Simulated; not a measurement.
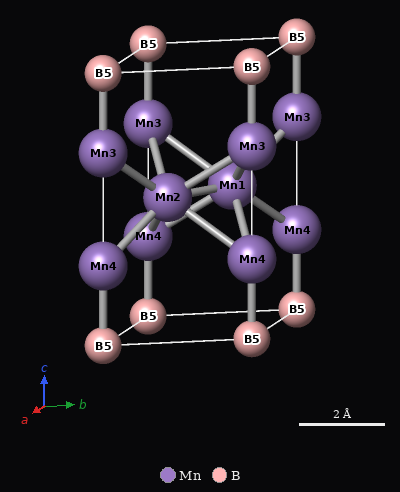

**Figure 1.** The structure as given in the input (ball-and-stick view of the cell of the calculation, seen slightly off an axis; atoms are numbered from 1 in the order of the input). Near neighbours in the crystal (not all of them lie inside the picture): Mn has 9 Mn at 2.09 to 2.50 Å; Mn has 1 B at 1.93 Å and 6 Mn at 2.50 Å; B has 2 Mn at 1.93 Å.

**Geometry relaxation, with input and output: Mn$_{4}$B**

System: Mn$_{4}$B (P6/mmm, 5 atoms in the cell).
Method: DFT PBE, scalar-relativistic, plane waves, PAW, no spin polarisation.

The structure was made by a generator, so it may or may not be a known phase. Figures and captions count atoms from 1; the log counts them from 0 in places.

### The input
```yaml
crystal:
  lattice:
    - [3.6202500097, 0.0, 0.0]
    - [-1.8101250048, 3.1352284764, 0.0]
    - [0.0, 0.0, 6.5976632057]
  atoms:
    - { symbol: Mn, position: [0.3333333333, 0.6666666667, 0.5] }
    - { symbol: Mn, position: [0.6666666667, 0.3333333333, 0.5] }
    - { symbol: Mn, position: [0.0, 0.0, 0.7074155083] }
    - { symbol: Mn, position: [0.0, 0.0, 0.2925844917] }
    - { symbol: B, position: [0.0, 0.0, 0.0] }
basis:
  ecutwfc: 420
kpoints:
  mp_grid: { grid: [12, 12, 6] }
hamiltonian:
  xc: pbe
scf:
  occupations: { method: gaussian, width: 0.1 }
output:
  forces: true
  stress: true
  eigenvalues: true
relax:
  adjacent_minimum: "off"
  f_tol: 0.01
  max_steps: 80
  cell: { stress_tol: 0.05 }
```

Machine: 1 thread of Intel Xeon @ 2.50GHz (Skylake/Cascade Lake), 32 GiB of memory available, shared host.

Launch command:
```bash
dft run input.yaml --threads 1 --pin off --max-ram 2560MiB --backend cpu --events-out ev --progress --plain --runs-dir out
```

### Output
```
Engine: dft, x86_64-unknown-linux-gnu
Pseudopotentials: kind: paw
Pseudopotential: Mn, paw, valence charge 15, recommended cutoff 420 eV (normal), Mn.paw
Pseudopotential: B, paw, valence charge 3, recommended cutoff 420 eV (normal), B.paw
Functional definition: PBE
  parameter kappa = 0.804
  parameter beta = 0.06672455060314922
  exchange = pbe_x(kappa = kappa, mu = beta*pi^2/3)
  correlation = pbe_c(beta = beta)
Crystal: 5 atoms, lattice volume = 74.886 Å³
Basis set: ecut = 420 eV, 1463 PW (Γ), exchange–correlation on 50×50×90 points (8 copies of the dense FFT grid, shifted against one another)
Bands: 38, of which v1, the nominal top of the filled ones, is band 32 counted from 1 (31 counted from 0)
Symmetry: 24 space group operations
Space group: P6/mmm (ITA 191), of the structure as read, at distance tolerance 4.2e-5 Å
k-points: 76 of 864
Non-local potential: Mn, projectors of the file, l = 0: 3, l = 1: 2, l = 2: 3, l = 3: 1
Non-local potential: B, projectors of the file, l = 0: 2, l = 1: 2, l = 2: 1
PAW form: soft (Blöchl's): semilocal exchange-correlation on the pseudo side does not see the compensation charge
PAW one-centre angular grid: Mn, 590 points (default); XC on 64 Gauss nodes
PAW one-centre angular grid: B, 110 points (default); XC on 64 Gauss nodes
Initial density: superposition of atomic densities (neutral atoms: chi_scale 0, normalization atom), corrected by the library's trained network
Initial wavefunctions: pseudopotential atomic-orbital guess
Functional: x = pbe(κ = 0.804, μ = 0.2195149727645171), c = pbe(β = 0.06672455060314922)
SCF iter   1: F=—  HF=-15745.023426 eV  |F-HF|=—  |Δ(HF+E_count)|=         —  Δρ=2.22e-2  dr2=4.54e-1  ethr=1.77e-3  ⟨swp⟩=5.2  Hψ=10108  notcnv=0
preconditioner: auto → LDOS  [metal: Δε(μ)=0.007 eV  Ē_g=3.261 eV  σ=0.100 eV  W_gap=0.04  n_scr=22 (ndim 8)  ℏωp=23.9 eV  f_vac=0.080  D(μ)=7.06/eV (n_scr^D=98)  β→1.0]
SCF iter   2: F=—  HF=-15745.019048 eV  |F-HF|=—  |Δ(HF+E_count)|=   4.38e-3  Δρ=1.84e-2  dr2=2.33e-1  ethr=7.20e-4  ⟨swp⟩=2.1  Hψ=3875  notcnv=0  defer=73
SCF iter   3: F=—  HF=-15745.001975 eV  |F-HF|=—  |Δ(HF+E_count)|=   1.71e-2  Δρ=4.86e-3  dr2=1.78e-2  ethr=3.69e-4  ⟨swp⟩=2.1  Hψ=3622  notcnv=0  defer=73
SCF iter   4: F=—  HF=-15745.001012 eV  |F-HF|=—  |Δ(HF+E_count)|=   9.63e-4  Δρ=1.59e-3  dr2=2.53e-3  ethr=2.83e-5  ⟨swp⟩=1.3  Hψ=3012  notcnv=0  defer=73
SCF iter   5: F=—  HF=-15745.000932 eV  |F-HF|=—  |Δ(HF+E_count)|=   7.97e-5  Δρ=2.98e-4  dr2=5.87e-5  ethr=4.01e-6  ⟨swp⟩=1.7  Hψ=3320  notcnv=0  defer=73
SCF iter   6: F=—  HF=-15745.000928 eV  |F-HF|=—  |Δ(HF+E_count)|=   4.16e-6  Δρ=1.23e-4  dr2=1.11e-5  ethr=9.32e-8  ⟨swp⟩=2.0  Hψ=4753  notcnv=0  defer=72
SCF iter   7: F=—  HF=-15745.000928 eV  |F-HF|=—  |Δ(HF+E_count)|=   3.10e-8  Δρ=5.48e-5  dr2=2.71e-6  ethr=1.76e-8  ⟨swp⟩=2.1  Hψ=3819  notcnv=0  defer=72
SCF iter   8: F=—  HF=-15745.000928 eV  |F-HF|=—  |Δ(HF+E_count)|=   7.42e-8  Δρ=1.37e-5  dr2=2.01e-7  ethr=4.30e-9  ⟨swp⟩=1.5  Hψ=2922  notcnv=0  defer=72
SCF iter   9: F=-15745.000928 eV  HF=-15745.000928 eV  |F-HF|=6.23e-9  |Δ(HF+E_count)|=   1.01e-8  Δρ=3.39e-6  dr2=7.99e-9  ethr=1.59e-10  ⟨swp⟩=7.8  Hψ=10877  notcnv=0
the search or the solves at the SCF's close seem to have found levels that the self-consistency loop had missed (the run counts 1). By its estimate they hold under 1e-12 electrons; where the run keeps them, the occupations were computed again with them
SCF 1 converged in 9 iterations: F = -15745.000928 eV  dr2 = 7.99e-9
  greatest PAW one-centre occupation: 1.000 electrons in one spin orbital (limit 2), on the Mn atom at site 1 (counted from 0), in its partial waves of l = 0
relax step   1: F+E_penalty+E_count = -15745.00092794 eV  Δ(F+E_penalty+E_count) = +0.000e0 eV  max|allowed force component| = 4.348e-2 eV/Å  Δτ_max = 0.0000 Å  P = +0.109 GPa  Ω = 74.886 Å³  (9 SCF iters, dr2 threshold 1.00e-7 eV, accepted)
Crystal: 5 atoms, lattice volume = 74.920 Å³
Basis set: ecut = 420 eV, 1487 PW (Γ), exchange–correlation on 50×50×90 points (8 copies of the dense FFT grid, shifted against one another)
Initial density: handed on by an earlier stage of this run
Initial wavefunctions: those handed on with the density
iter 1 solved again at ethr=8.57e-7 eV; its pass at ethr=3.10e-3 eV (dr2=5.40e-4 eV) is discarded
SCF iter   1: F=—  HF=-15745.001032 eV  |F-HF|=—  |Δ(HF+E_count)|=         —  Δρ=5.11e-4  dr2=5.36e-4  ethr=8.57e-7  ⟨swp⟩=1.0  Hψ=9657  notcnv=0
preconditioner: auto → LDOS  [metal: Δε(μ)=0.003 eV  Ē_g=3.262 eV  σ=0.100 eV  W_gap=0.02  n_scr=22 (ndim 8)  ℏωp=23.9 eV  f_vac=0.077  D(μ)=7.42/eV (n_scr^D=98)  β→1.0]
SCF iter   2: F=—  HF=-15745.001014 eV  |F-HF|=—  |Δ(HF+E_count)|=   1.79e-5  Δρ=2.76e-4  dr2=1.16e-4  ethr=8.51e-7  ⟨swp⟩=2.0  Hψ=3720  notcnv=0
SCF iter   3: F=—  HF=-15745.000996 eV  |F-HF|=—  |Δ(HF+E_count)|=   1.78e-5  Δρ=7.35e-5  dr2=2.47e-6  ethr=1.84e-7  ⟨swp⟩=2.0  Hψ=3815  notcnv=0
SCF iter   4: F=—  HF=-15745.000996 eV  |F-HF|=—  |Δ(HF+E_count)|=   5.57e-7  Δρ=3.00e-5  dr2=6.62e-7  ethr=3.92e-9  ⟨swp⟩=2.0  Hψ=5123  notcnv=0
SCF iter   5: F=-15745.000996 eV  HF=-15745.000996 eV  |F-HF|=6.40e-10  |Δ(HF+E_count)|=   6.48e-8  Δρ=4.30e-6  dr2=7.63e-9  ethr=1.88e-10  ⟨swp⟩=3.9  Hψ=12274  notcnv=0
SCF 2 converged in 5 iterations: F = -15745.000996 eV  dr2 = 7.63e-9
relax step   2: F+E_penalty+E_count = -15745.00099559 eV  Δ(F+E_penalty+E_count) = -6.765e-5 eV  max|allowed force component| = 2.135e-2 eV/Å  Δτ_max = 0.0010 Å  P = +0.025 GPa  Ω = 74.920 Å³  energy of the carried Pulay correction = -1.072e-5 eV  (5 SCF iters, dr2 threshold 1.18e-7 eV, accepted)
Crystal: 5 atoms, lattice volume = 74.925 Å³
iter 1 solved again at ethr=4.94e-7 eV; its pass at ethr=3.10e-3 eV (dr2=3.11e-4 eV) is discarded
SCF iter   1: F=—  HF=-15745.001041 eV  |F-HF|=—  |Δ(HF+E_count)|=         —  Δρ=3.79e-4  dr2=3.08e-4  ethr=4.94e-7  ⟨swp⟩=1.0  Hψ=9659  notcnv=0
preconditioner: auto → LDOS  [metal: Δε(μ)=0.004 eV  Ē_g=3.261 eV  σ=0.100 eV  W_gap=0.02  n_scr=22 (ndim 8)  ℏωp=23.9 eV  f_vac=0.077  D(μ)=7.44/eV (n_scr^D=98)  β→1.0]
SCF iter   2: F=—  HF=-15745.001033 eV  |F-HF|=—  |Δ(HF+E_count)|=   7.75e-6  Δρ=2.04e-4  dr2=6.50e-5  ethr=4.90e-7  ⟨swp⟩=2.0  Hψ=3819  notcnv=0
SCF iter   3: F=—  HF=-15745.001027 eV  |F-HF|=—  |Δ(HF+E_count)|=   5.61e-6  Δρ=7.36e-5  dr2=3.57e-6  ethr=1.03e-7  ⟨swp⟩=2.0  Hψ=3867  notcnv=0
SCF iter   4: F=—  HF=-15745.001018 eV  |F-HF|=—  |Δ(HF+E_count)|=   9.36e-6  Δρ=2.45e-5  dr2=4.38e-7  ethr=5.67e-9  ⟨swp⟩=2.0  Hψ=4140  notcnv=0
SCF iter   5: F=-15745.001018 eV  HF=-15745.001018 eV  |F-HF|=6.20e-9  |Δ(HF+E_count)|=   4.22e-8  Δρ=5.17e-6  dr2=1.53e-8  ethr=4.52e-11  ⟨swp⟩=4.0  Hψ=13339  notcnv=0
SCF 3 converged in 5 iterations: F = -15745.001018 eV  dr2 = 1.53e-8
relax step   3: F+E_penalty+E_count = -15745.00101794 eV  Δ(F+E_penalty+E_count) = -2.235e-5 eV  max|allowed force component| = 2.417e-4 eV/Å  Δτ_max = 0.0009 Å  P = +0.002 GPa  Ω = 74.925 Å³  energy of the carried Pulay correction = -1.224e-5 eV  (5 SCF iters, dr2 threshold 2.85e-8 eV, accepted)
Initial wavefunctions: pseudopotential atomic-orbital guess (no wavefunctions were taken with the density)
iter 1 solved again at ethr=2.52e-7 eV; its pass at ethr=3.10e-3 eV (dr2=1.59e-4 eV) is discarded
SCF iter   1: F=—  HF=-15745.001031 eV  |F-HF|=—  |Δ(HF+E_count)|=         —  Δρ=5.87e-6  dr2=1.82e-8  ethr=2.52e-7  ⟨swp⟩=3.1  Hψ=18846  notcnv=0
eigensolver tolerance schedule: the retry pair's looser diagonalisation over-reported the residual by 8709.70 of it (diagonalisation noise at 2.42 of the residual, at the tolerance the schedule requests for it); recorded, not acted on — ethr = c·dr2/N_el stays at c = 1.0e-1
preconditioner: auto → LDOS  [metal: Δε(μ)=0.004 eV  Ē_g=3.261 eV  σ=0.100 eV  W_gap=0.02  n_scr=22 (ndim 8)  ℏωp=23.9 eV  f_vac=0.077  D(μ)=7.42/eV (n_scr^D=98)  β→1.0]
SCF iter   2: F=—  HF=-15745.001030 eV  |F-HF|=—  |Δ(HF+E_count)|=   9.08e-7  Δρ=6.54e-6  dr2=2.26e-8  ethr=2.89e-11  ⟨swp⟩=3.0  Hψ=7067  notcnv=0
SCF iter   3: F=—  HF=-15745.001030 eV  |F-HF|=—  |Δ(HF+E_count)|=   3.72e-9  Δρ=2.35e-6  dr2=3.01e-9  ethr=2.89e-11  ⟨swp⟩=2.0  Hψ=4985  notcnv=0
SCF iter   4: F=—  HF=-15745.001030 eV  |F-HF|=—  |Δ(HF+E_count)|=  5.42e-10  Δρ=5.42e-7  dr2=2.51e-10  ethr=4.78e-12  ⟨swp⟩=2.0  Hψ=4065  notcnv=0
SCF iter   5: F=-15745.001030 eV  HF=-15745.001030 eV  |F-HF|=1.27e-11  |Δ(HF+E_count)|=  2.36e-11  Δρ=1.57e-7  dr2=1.02e-11  ethr=1.00e-12  ⟨swp⟩=3.7  Hψ=11135  notcnv=0
SCF 4 converged in 5 iterations: F = -15745.001030 eV  dr2 = 1.02e-11
relax step   4: F+E_penalty+E_count = -15745.00102979 eV  Δ(F+E_penalty+E_count) = -1.185e-5 eV  max|allowed force component| = 2.178e-4 eV/Å  Δτ_max = 0.0000 Å  P = +0.002 GPa  Ω = 74.925 Å³  stress off target by 3.71e-3 GPa  SCF on the basis re-selected at this cell (its energy is not comparable with the rows above)  (5 SCF iters)
```

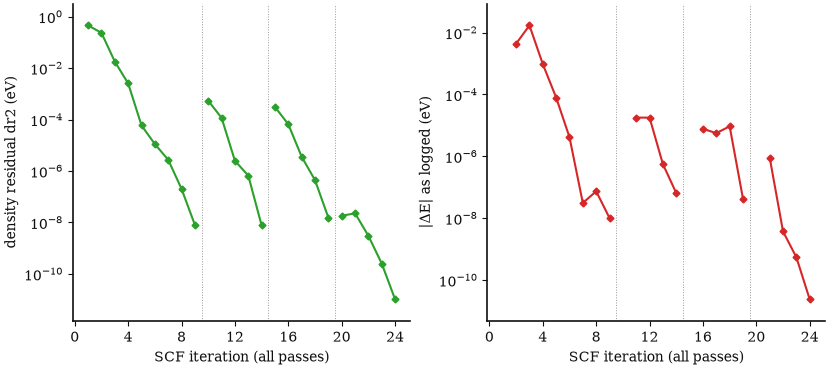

**Figure 2.** Convergence of the self-consistent field: density residual dr2 and size of the energy change against the SCF iteration. The dotted lines part the SCF passes of the relaxation: geometry steps, rejected trials and re-solves on a re-selected basis. The passes take 9, 5, 5 and 5 iterations.

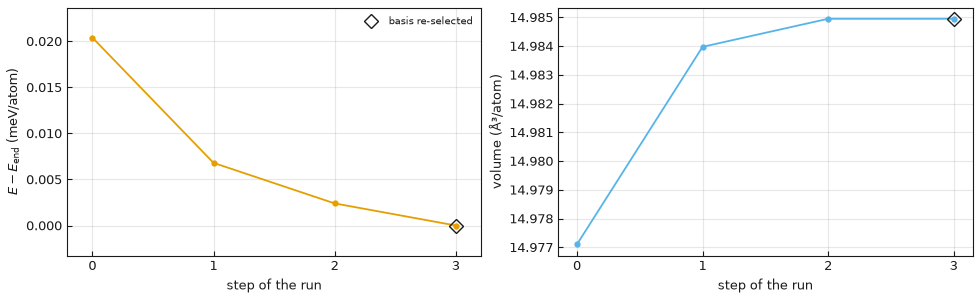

**Figure 3.** Progress of the relaxation, step by step (the first geometry is step 0 here and step 1 in the log). After 2 geometry steps the energy has fallen by next to nothing (0.0 meV per atom). The largest force component goes from 0.043 to 0.00022 eV/Å. The pressure goes from 0.11 to 0.00 GPa. No atom moves by more than 0.005 Å relative to the cell. A last SCF at the same geometry on a re-selected plane-wave basis shifts the energy by next to nothing (0.0 meV per atom).

```
basis re-selected at this cell: Δ(F+E_penalty+E_count) = -1.185e-5 eV, ΔP = +0.000 GPa vs the last step (what re-selecting the basis moved, of the pressure what is left beyond the Pulay correction that the steps carried, after the strain that the cell walked since its last selection, with what the two solves' SCF thresholds leave and, on support functions, any second-order correction that the steps lacked; it is no measure of the basis error at this ecutwfc). This SCF's stress stands 3.71e-3 GPa from its target on what of the cell is left free (relax.cell.stress_tol is 5.00e-2 GPa) and its largest allowed force component is 2.18e-4 eV/Å (relax.f_tol is 1.00e-2 eV/Å): within both
SCF converged after 5 iterations
Free energy (F): -15745.001030 eV
Harris-Foulkes:  -15745.001030 eV  (|F-HF|=1.27e-11)
Internal energy: -15744.963939 eV  (E = F + TS)
E sigma→0 (E₀):  -15744.982484 eV
Entropy (-TS):   -0.037091 eV (-7.418 meV/atom)
Fermi energy:    10.863895 eV
--- Per-component energies (eV) ---
  E_band       = -1156.252287
  E_kinetic    = 1275.412337
  E_local      = -12935.114804  (includes V_loc(G=0)·N_el)
  E_nonlocal   = 969.634592
  E_hartree    = 5670.905361
  E_xc         = -487.976009
  E_vxc        = -621.756203  (∫ρ·V_xc dr)
  E_paw        = -5270.669461  (= ΣΔE_a)
  E_vpaw       = -1186.238625  (= ΣTr[D̂ρ^β])
  E_aug_tail   = -0.000039  (compensation charges beyond the density's cutoff)
  E_ewald      = -4967.155915
  E_smearing   = -0.037091  (= −TS)
  E_closure    = 0.000000  (closes the sum)
  Σ components = -15745.001030   (vs F -15745.001030, Δ=0.00e0)
--- Forces (eV/Å), atoms counted from 1 ---
  atom   1  Mn     0.00000000     0.00000000     0.00000000
  atom   2  Mn     0.00000000    -0.00000000     0.00000000
  atom   3  Mn     0.00000000     0.00000000    -0.00021780
  atom   4  Mn     0.00000000    -0.00000000     0.00021780
  atom   5  B      0.00000000    -0.00000000     0.00000000
  max |Σ_I F_I| component: 3.70e-17 eV/Å
--- Stress (GPa, compression-positive) ---
        0.000951      -0.000000       0.000000
       -0.000000       0.000951       0.000000
        0.000000       0.000000       0.003710
  P = ⅓ Tr σ = 0.0019 GPa (0.019 kbar)
--- Band table (eV; the first three rows and the last of 76) ---
  k-point 0: bands = ["-68.3499", "-67.8797", "-67.8763", "-67.8650", "-37.5075", "-37.5075", "-37.0684", "-36.8849", "-36.7460", "-36.6759", "-36.6520", "-36.6520", "-36.5520", "-36.5520", "-36.2772", "-36.2772", "3.5353", "5.8056", "7.5932", "7.8507", "7.8507", "7.9730", "8.0287", "8.0287", "9.2067", "9.6128", "9.6128", "10.2711", "10.2711", "10.7407", "10.7407", "11.5497", "11.5497", "11.6153", "11.8499", "12.1820", "12.1820", "12.3661"]
  k-point 1: bands = ["-68.3499", "-67.8796", "-67.8763", "-67.8650", "-37.5075", "-37.5075", "-37.0683", "-36.8852", "-36.7458", "-36.6759", "-36.6520", "-36.6520", "-36.5521", "-36.5521", "-36.2772", "-36.2772", "3.6295", "5.5224", "7.5798", "7.8643", "7.8643", "8.0273", "8.0273", "8.1889", "9.1943", "9.6144", "9.6144", "10.1945", "10.1945", "10.7440", "10.7440", "11.6449", "11.6449", "11.8453", "11.8505", "12.1782", "12.1782", "12.3401"]
  k-point 2: bands = ["-68.3499", "-67.8796", "-67.8764", "-67.8650", "-37.5075", "-37.5075", "-37.0682", "-36.8857", "-36.7453", "-36.6759", "-36.6519", "-36.6519", "-36.5521", "-36.5521", "-36.2772", "-36.2772", "3.9031", "4.9565", "7.5732", "7.8925", "7.8925", "8.0245", "8.0245", "8.5075", "9.1627", "9.6175", "9.6175", "10.0596", "10.0596", "10.7508", "10.7508", "11.8391", "11.8391", "11.8519", "12.1704", "12.1704", "12.2648", "12.2648"]
  k-point 75: bands = ["-68.1042", "-68.1042", "-67.8869", "-67.8790", "-37.7173", "-36.9947", "-36.9947", "-36.8996", "-36.8996", "-36.8362", "-36.8067", "-36.5095", "-36.5095", "-36.4996", "-36.4996", "-36.1977", "5.9271", "6.0518", "7.6857", "8.0002", "8.0002", "8.8961", "9.0240", "9.0240", "9.3636", "9.3636", "9.4624", "9.4624", "9.7405", "9.7405", "10.8306", "10.8306", "11.5267", "12.2645", "12.4244", "12.4244", "12.4676", "13.2167"]
--- Relaxed structure (3 steps of the walk, 3 accepted, 1 SCFs on fresh bases) ---
  F+E_penalty+E_count = -15745.00102979 eV   max|allowed force component| = 2.178e-4 eV/Å   (the final SCF, on the basis selected at the relaxed cell)
  cell:  # Å, volume = 74.9247 Å³
    - [3.621112860056016, -2.8874399726842398e-11, 0.0]
    - [-1.810556430003002, 3.1359757267934723, 0.0]
    - [0.0, 0.0, 6.597971846723341]
  atoms:
    - { symbol: Mn, position: [0.3333333333333333, 0.6666666666666669, 0.5000000000000002] }
    - { symbol: Mn, position: [0.666666666666667, 0.3333333333333334, 0.5000000000000002] }
    - { symbol: Mn, position: [-4.661952067995392e-36, -7.550610450813078e-36, 0.7077091663269939] }
    - { symbol: Mn, position: [-4.66195206799539e-36, -7.550610450813078e-36, 0.2922908336730065] }
    - { symbol: B, position: [-2.4793622714697345e-35, 1.8684561454219893e-35, 0.0] }
```

### Trajectory as extended XYZ (Å, eV, eV/Å), 4 frames, from step=1 to step=4
```
5
Lattice="3.6202 0.0000 0.0000 -1.8101 3.1352 0.0000 0.0000 0.0000 6.5977" Properties=species:S:1:pos:R:3:forces:R:3 step=1 energy=-15745.00093 pressure_GPa=0.11
Mn    0.0000    2.0902    3.2988    0.0000   0.0000   0.0000
Mn    1.8101    1.0451    3.2988    0.0000   0.0000   0.0000
Mn    0.0000    0.0000    4.6673    0.0000   0.0000   0.0435
Mn    0.0000    0.0000    1.9304    0.0000   0.0000  -0.0435
B     0.0000    0.0000    0.0000    0.0000   0.0000   0.0000
5
Lattice="3.6208 0.0000 0.0000 -1.8104 3.1357 0.0000 0.0000 0.0000 6.5988" Properties=species:S:1:pos:R:3:forces:R:3 step=2 energy=-15745.00100 pressure_GPa=0.03
Mn    0.0000    2.0905    3.2994    0.0000   0.0000   0.0000
Mn    1.8104    1.0452    3.2994    0.0000   0.0000   0.0000
Mn    0.0000    0.0000    4.6691    0.0000   0.0000   0.0214
Mn    0.0000    0.0000    1.9297    0.0000   0.0000  -0.0214
B     0.0000    0.0000    0.0000    0.0000   0.0000   0.0000
5
Lattice="3.6211 0.0000 0.0000 -1.8106 3.1360 0.0000 0.0000 0.0000 6.5980" Properties=species:S:1:pos:R:3:forces:R:3 step=3 energy=-15745.00102 pressure_GPa=0.00
Mn    0.0000    2.0907    3.2990    0.0000   0.0000   0.0000
Mn    1.8106    1.0453    3.2990    0.0000   0.0000   0.0000
Mn    0.0000    0.0000    4.6694    0.0000   0.0000  -0.0002
Mn    0.0000    0.0000    1.9285    0.0000   0.0000   0.0002
B     0.0000    0.0000    0.0000    0.0000   0.0000   0.0000
5
Lattice="3.6211 0.0000 0.0000 -1.8106 3.1360 0.0000 0.0000 0.0000 6.5980" Properties=species:S:1:pos:R:3:forces:R:3 step=4 energy=-15745.00103 pressure_GPa=0.00
Mn    0.0000    2.0907    3.2990    0.0000   0.0000   0.0000
Mn    1.8106    1.0453    3.2990    0.0000   0.0000   0.0000
Mn    0.0000    0.0000    4.6694    0.0000   0.0000  -0.0002
Mn    0.0000    0.0000    1.9285    0.0000   0.0000   0.0002
B     0.0000    0.0000    0.0000    0.0000   0.0000   0.0000
```

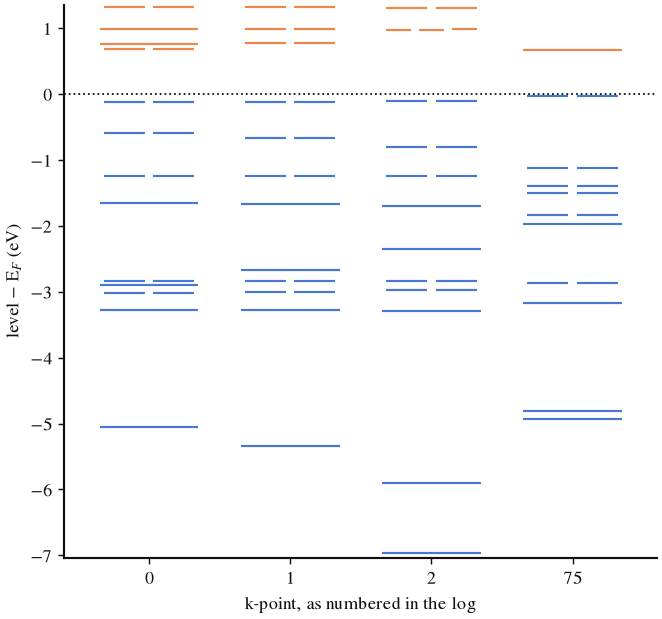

**Figure 4.** Kohn–Sham levels near the Fermi level (dotted) at the few k-points that the log prints; levels within 0.02 eV of each other stand side by side. The system is metallic on the full mesh.

### Results in brief

```tsv
quantity	value
outcome	converged
space group (tolerance 0.01 Å)	P6/mmm (191)
electrons treated	63
free energy	−15745.0010 eV
Fermi energy	10.864 eV
gap on the k-point mesh	none (metallic)
pressure	0.00 GPa
final volume	74.92 Å³
largest force (length of the vector) at the end	under 0.001 eV/Å
final cell	a = 3.621 Å, b = 3.621 Å, c = 6.598 Å, α = 90.00°, β = 90.00°, γ = 120.00°
wall time	44 s
peak memory	0.53 GiB
```

The run has no spin polarisation, so a magnetic state may lie lower.
